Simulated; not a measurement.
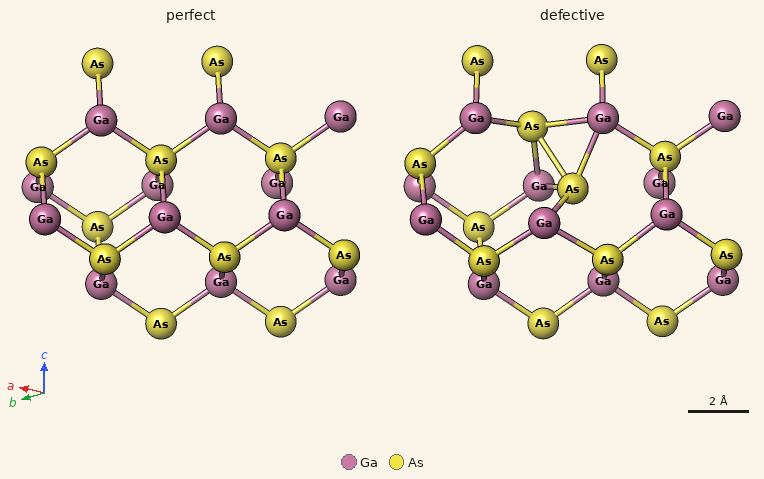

Left: perfect GaAs. Right: the same region with one point defect, after relaxing the atoms in a supercell of 64 sites. The picture is a ball-and-stick view of the atoms within 6.0 Å of one point, in a slice 5.0 Å thick across the line of sight, seen from a free direction.

The calculation used DFT, PBEsol, PAW, plane waves. (plane-wave cutoff 420 eV; k-point mesh 1 × 1 × 1; mesh shifted by (0.25, 0.25, 0.25); no spin polarisation) Fermi-Dirac smearing of 0.01 eV. A uniform background neutralises the charged cell. The axes drawn are those of the host's conventional cell.

**Which defect is it?**

An extra arsenic atom is put between the host's atoms (an interstitial).

The charge state of the cell is −3.

**How does the lattice respond?**

The As atom starts with 4 As at 2.45 Å, 6 Ga at 2.82 to 2.84 Å around its place and ends with 3 Ga at 2.32 to 2.57 Å, 1 As at 2.56 Å. Of the host's atoms, an arsenic atom moves furthest from its site, by 1.37 Å. The As atom itself moves 1.16 Å from where it was put.

Limits of the set-up: the cell is charged, on a uniform background, and energies carry no finite-size correction.

The PBEsol relaxation behind this (65 atoms in its input) took 22 s on one NVIDIA GB300 GPU, with 8 threads of Arm Neoverse V2. Command: `dft run in.yaml --threads 8 --pin off --max-ram 118750MiB --runs-dir r --events-out ev --progress --plain --backend cuda --devices 0,`. The machine was shared with other jobs. The program was a development build.
